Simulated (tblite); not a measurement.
**C$_{4}$H$_{9}$Cl: geometry relaxation**

The run: geometry relaxation of C$_{4}$H$_{9}$Cl. Method and program: GFN2-xTB geometry optimisation, gas phase (tblite 0.8.0).

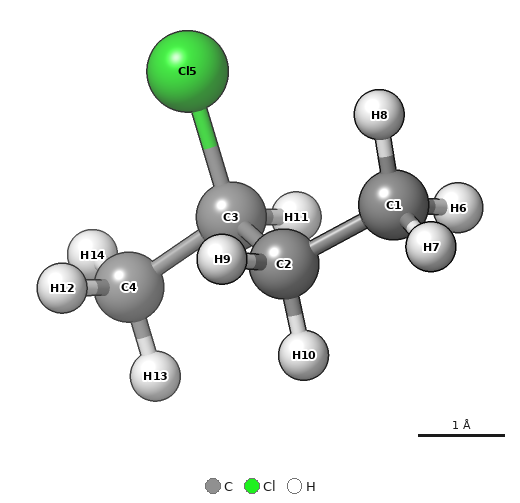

The input geometry (ball-and-stick view, seen at a tilt; atoms are numbered from 1 in the order of the input).

**Input**
```
{"job": {"xc": "GFN2-xTB", "basis": "xTB", "kind": "relax"}, "charge": 0, "multiplicity": 1}
C     -1.932200     0.169400    -0.102800
C     -0.537100    -0.257700    -0.495600
C      0.558900     0.260200     0.468000
C      1.913400    -0.314800     0.113500
Cl     0.652100     2.047300     0.402800
H     -2.180300    -0.123400     0.923200
H     -2.671500    -0.298800    -0.768100
H     -2.063200     1.259800    -0.184600
H     -0.319400     0.052900    -1.513800
H     -0.508900    -1.360200    -0.481200
H      0.293900     0.001000     1.496200
H      2.216600    -0.063400    -0.895100
H      1.889400    -1.413500     0.206000
H      2.687400     0.040800     0.809400
```

The first line tells a small driver script what to run in tblite; the rest is the geometry in Å.

Hardware: 1 CPU thread, shared host.

Launched with:
```bash
OMP_NUM_THREADS=1 python <driver script> task.json out
```

**What the program printed**
```
step      E/eV     max force
  0    -481.92558    0.866
  1    -481.95207    0.300
  2    -481.95551    0.151
  3    -481.95847    0.134
  4    -481.95972    0.102
  5    -481.96116    0.088
  6    -481.96194    0.077
  7    -481.96262    0.082
  8    -481.96321    0.065
  9    -481.96373    0.054
 10    -481.96410    0.046
 11    -481.96440    0.050
 12    -481.96468    0.052
 13    -481.96497    0.044
 14    -481.96519    0.042
 15    -481.96534    0.031
 16    -481.96534    0.031
 17    -481.96541    0.025
 18    -481.96558    0.020
 19    -481.96562    0.021
 20    -481.96576    0.025
 21    -481.96586    0.025
 22    -481.96600    0.027
 23    -481.96611    0.036
 24    -481.96622    0.030
 25    -481.96630    0.019
 26    -481.96638    0.018
 27    -481.96644    0.025
 28    -481.96650    0.027
 29    -481.96656    0.022
 30    -481.96664    0.030
 31    -481.96673    0.031
 32    -481.96682    0.021
 33    -481.96689    0.019
 34    -481.96694    0.018
 35    -481.96697    0.020
 36    -481.96699    0.013
 37    -481.96701    0.011
 38    -481.96703    0.011
 39    -481.96705    0.011
 40    -481.96706    0.009
 41    -481.96708    0.012
 42    -481.96711    0.017
 43    -481.96715    0.023
 44    -481.96719    0.023
 45    -481.96722    0.013
 46    -481.96724    0.013
 47    -481.96726    0.011
 48    -481.96728    0.015
 49    -481.96730    0.011
 50    -481.96731    0.006
 51    -481.96731    0.006
 52    -481.96731    0.006
 53    -481.96732    0.006
 54    -481.96732    0.005
 55    -481.96732    0.004
 56    -481.96732    0.005
 57    -481.96733    0.007
 58    -481.96733    0.008
 59    -481.96733    0.005
 60    -481.96734    0.005
 61    -481.96734    0.005
 62    -481.96735    0.008
 63    -481.96735    0.010
 64    -481.96736    0.007
 65    -481.96737    0.006
 66    -481.96737    0.006
 67    -481.96738    0.007
 68    -481.96738    0.008
 69    -481.96739    0.007
 70    -481.96739    0.006
 71    -481.96739    0.005
 72    -481.96740    0.004
 73    -481.96740    0.003
```

**Trajectory as extended XYZ (Å, eV, eV/Å), 8 of the 12 frames kept, from step=0 to step=73**
```
14
Properties=species:S:1:pos:R:3:forces:R:3 step=0 energy=-481.92558
C    -1.9322    0.1694   -0.1028   -0.7570   0.4200  -0.0210
C    -0.5371   -0.2577   -0.4956    0.3850  -0.3100   0.4460
C     0.5589    0.2602    0.4680   -0.4090  -0.3810  -0.5140
C     1.9134   -0.3148    0.1135    0.4910  -0.4890   0.5140
Cl    0.6521    2.0473    0.4028   -0.0740  -0.0190  -0.0200
H    -2.1803   -0.1234    0.9232    0.1620   0.0410  -0.2070
H    -2.6715   -0.2988   -0.7681    0.2400   0.1390   0.1840
H    -2.0632    1.2598   -0.1846    0.1380  -0.3910   0.0600
H    -0.3194    0.0529   -1.5138    0.0780   0.1590  -0.0670
H    -0.5089   -1.3602   -0.4812    0.1610   0.2690   0.0630
H     0.2939    0.0010    1.4962   -0.0220   0.0790  -0.0010
H     2.2166   -0.0634   -0.8951   -0.0590   0.0940  -0.1110
H     1.8894   -1.4135    0.2060   -0.0710   0.3930  -0.0820
H     2.6874    0.0408    0.8094   -0.2630  -0.0030  -0.2420
14
Properties=species:S:1:pos:R:3:forces:R:3 step=13 energy=-481.96497
C    -1.9356    0.1764   -0.0996   -0.0160   0.0120   0.0000
C    -0.5341   -0.2728   -0.4890    0.0230  -0.0180  -0.0070
C     0.5436    0.2327    0.4597    0.0120   0.0330  -0.0030
C     1.9145   -0.3263    0.1230    0.0190  -0.0110   0.0070
Cl    0.6229    2.0281    0.3711   -0.0080  -0.0290   0.0130
H    -2.1650   -0.1210    0.9211    0.0000  -0.0140   0.0090
H    -2.6693   -0.2736   -0.7631   -0.0150   0.0060  -0.0090
H    -2.0235    1.2568   -0.1714    0.0080   0.0200   0.0170
H    -0.3056    0.0694   -1.4993   -0.0050   0.0040  -0.0360
H    -0.4859   -1.3638   -0.4856   -0.0200  -0.0390   0.0030
H     0.2780    0.0037    1.4955   -0.0020   0.0120  -0.0040
H     2.1947   -0.0573   -0.8925    0.0080   0.0190  -0.0040
H     1.8979   -1.4114    0.2008   -0.0090  -0.0120   0.0190
H     2.6666    0.0586    0.8070    0.0050   0.0170  -0.0060
14
Properties=species:S:1:pos:R:3:forces:R:3 step=19 energy=-481.96562
C    -1.9344    0.1771   -0.0993    0.0010   0.0010  -0.0010
C    -0.5336   -0.2763   -0.4914   -0.0040   0.0010   0.0030
C     0.5436    0.2313    0.4588   -0.0060   0.0140  -0.0090
C     1.9158   -0.3262    0.1239   -0.0040   0.0070   0.0040
Cl    0.6193    2.0264    0.3701   -0.0030  -0.0200   0.0040
H    -2.1638   -0.1236    0.9208    0.0040  -0.0110  -0.0010
H    -2.6714   -0.2675   -0.7633   -0.0050   0.0110  -0.0080
H    -2.0174    1.2586   -0.1660    0.0070   0.0050   0.0120
H    -0.3062    0.0674   -1.5028   -0.0060  -0.0180   0.0050
H    -0.4894   -1.3687   -0.4874   -0.0060   0.0080   0.0010
H     0.2763    0.0049    1.4951    0.0020  -0.0020  -0.0190
H     2.1947   -0.0550   -0.8917    0.0080  -0.0070   0.0000
H     1.8985   -1.4113    0.2049    0.0070   0.0020   0.0050
H     2.6673    0.0625    0.8062    0.0050   0.0090   0.0040
14
Properties=species:S:1:pos:R:3:forces:R:3 step=33 energy=-481.96689
C    -1.9325    0.1805   -0.0970   -0.0090   0.0000   0.0010
C    -0.5374   -0.2846   -0.4955   -0.0040  -0.0030   0.0010
C     0.5418    0.2269    0.4496   -0.0040   0.0000   0.0100
C     1.9192   -0.3220    0.1250    0.0050   0.0000  -0.0010
Cl    0.6105    2.0207    0.3611    0.0030   0.0140  -0.0030
H    -2.1720   -0.1462    0.9126    0.0060  -0.0150   0.0080
H    -2.6755   -0.2293   -0.7760   -0.0030   0.0010  -0.0150
H    -1.9956    1.2649   -0.1292    0.0040   0.0070  -0.0050
H    -0.3134    0.0480   -1.5110    0.0010   0.0050   0.0020
H    -0.4989   -1.3767   -0.4829   -0.0030  -0.0060   0.0010
H     0.2746   -0.0009    1.4848   -0.0090   0.0030   0.0160
H     2.2015   -0.0622   -0.8924    0.0030  -0.0020  -0.0120
H     1.9155   -1.4056    0.2226   -0.0040  -0.0060  -0.0010
H     2.6616    0.0859    0.8062    0.0150   0.0020  -0.0010
14
Properties=species:S:1:pos:R:3:forces:R:3 step=39 energy=-481.96705
C    -1.9329    0.1799   -0.0969   -0.0020   0.0010   0.0000
C    -0.5377   -0.2862   -0.4943   -0.0010   0.0040   0.0000
C     0.5411    0.2269    0.4514    0.0050  -0.0090  -0.0050
C     1.9193   -0.3215    0.1253    0.0020  -0.0020   0.0000
Cl    0.6099    2.0209    0.3576    0.0010   0.0040   0.0030
H    -2.1736   -0.1525    0.9108   -0.0060  -0.0030  -0.0050
H    -2.6755   -0.2230   -0.7808    0.0040  -0.0030  -0.0010
H    -1.9914    1.2649   -0.1248   -0.0040  -0.0010   0.0070
H    -0.3134    0.0483   -1.5091    0.0050  -0.0020  -0.0010
H    -0.5003   -1.3786   -0.4831    0.0050   0.0060   0.0050
H     0.2730    0.0013    1.4875    0.0050   0.0060  -0.0050
H     2.1998   -0.0638   -0.8937   -0.0080  -0.0020   0.0030
H     1.9169   -1.4053    0.2243   -0.0050   0.0040   0.0030
H     2.6640    0.0883    0.8034    0.0000  -0.0030  -0.0030
14
Properties=species:S:1:pos:R:3:forces:R:3 step=53 energy=-481.96732
C    -1.9337    0.1781   -0.0973    0.0000  -0.0010   0.0000
C    -0.5365   -0.2846   -0.4910    0.0010   0.0010   0.0000
C     0.5425    0.2308    0.4528    0.0010   0.0060   0.0010
C     1.9180   -0.3220    0.1243    0.0000  -0.0010   0.0000
Cl    0.6134    2.0249    0.3540    0.0010  -0.0020  -0.0010
H    -2.1854   -0.1727    0.9013   -0.0010  -0.0010   0.0020
H    -2.6699   -0.2112   -0.7959   -0.0020  -0.0020   0.0000
H    -1.9907    1.2634   -0.1056    0.0010   0.0010   0.0010
H    -0.3106    0.0472   -1.5063   -0.0020   0.0020  -0.0010
H    -0.4966   -1.3768   -0.4765   -0.0010  -0.0010  -0.0030
H     0.2763    0.0096    1.4901    0.0000   0.0000   0.0000
H     2.1914   -0.0742   -0.8988    0.0020   0.0000  -0.0010
H     1.9129   -1.4048    0.2328    0.0020  -0.0030   0.0030
H     2.6681    0.0916    0.7939    0.0000   0.0000   0.0000
14
Properties=species:S:1:pos:R:3:forces:R:3 step=59 energy=-481.96733
C    -1.9343    0.1774   -0.0970    0.0010   0.0010   0.0010
C    -0.5366   -0.2837   -0.4912   -0.0020  -0.0010  -0.0020
C     0.5429    0.2316    0.4524   -0.0020  -0.0040  -0.0010
C     1.9182   -0.3226    0.1245    0.0000   0.0010   0.0020
Cl    0.6150    2.0253    0.3533    0.0000   0.0000  -0.0020
H    -2.1865   -0.1741    0.9013    0.0030   0.0000   0.0000
H    -2.6703   -0.2120   -0.7959    0.0030   0.0020   0.0010
H    -1.9909    1.2628   -0.1048   -0.0050   0.0000   0.0020
H    -0.3123    0.0497   -1.5063    0.0020   0.0010  -0.0010
H    -0.4958   -1.3759   -0.4783    0.0010   0.0000  -0.0020
H     0.2766    0.0106    1.4897   -0.0010   0.0010   0.0000
H     2.1922   -0.0761   -0.8988   -0.0010  -0.0020   0.0010
H     1.9130   -1.4052    0.2351   -0.0010   0.0010   0.0000
H     2.6681    0.0919    0.7937    0.0020   0.0010   0.0010
14
Properties=species:S:1:pos:R:3:forces:R:3 step=73 energy=-481.96740
C    -1.9344    0.1752   -0.0949    0.0010  -0.0010   0.0000
C    -0.5363   -0.2798   -0.4949    0.0030  -0.0010   0.0010
C     0.5428    0.2335    0.4500    0.0030   0.0010   0.0010
C     1.9176   -0.3249    0.1272    0.0010   0.0000   0.0000
Cl    0.6194    2.0269    0.3458   -0.0010   0.0000   0.0020
H    -2.1829   -0.1843    0.9015    0.0000   0.0010   0.0010
H    -2.6705   -0.2117   -0.7948   -0.0020   0.0010  -0.0010
H    -1.9951    1.2604   -0.0948    0.0010   0.0000   0.0000
H    -0.3138    0.0602   -1.5083   -0.0020  -0.0020   0.0000
H    -0.4931   -1.3719   -0.4883    0.0020  -0.0010  -0.0020
H     0.2739    0.0158    1.4874   -0.0020   0.0020  -0.0010
H     2.1922   -0.0881   -0.8982   -0.0010   0.0000   0.0000
H     1.9117   -1.4065    0.2475   -0.0030   0.0000   0.0000
H     2.6679    0.0948    0.7928    0.0000   0.0000   0.0000
```

**Key numbers**

| quantity | value |
| --- | --- |
| outcome | converged |
| total energy | −481.9674 eV |
| peak memory | 0.18 GiB |

The GFN2-xTB geometry optimisation behind this (14 atoms in its input) needed 0.4 s of wall time on one thread of Intel Xeon Platinum 8559C. The machine was shared with other jobs, which can slow a run.
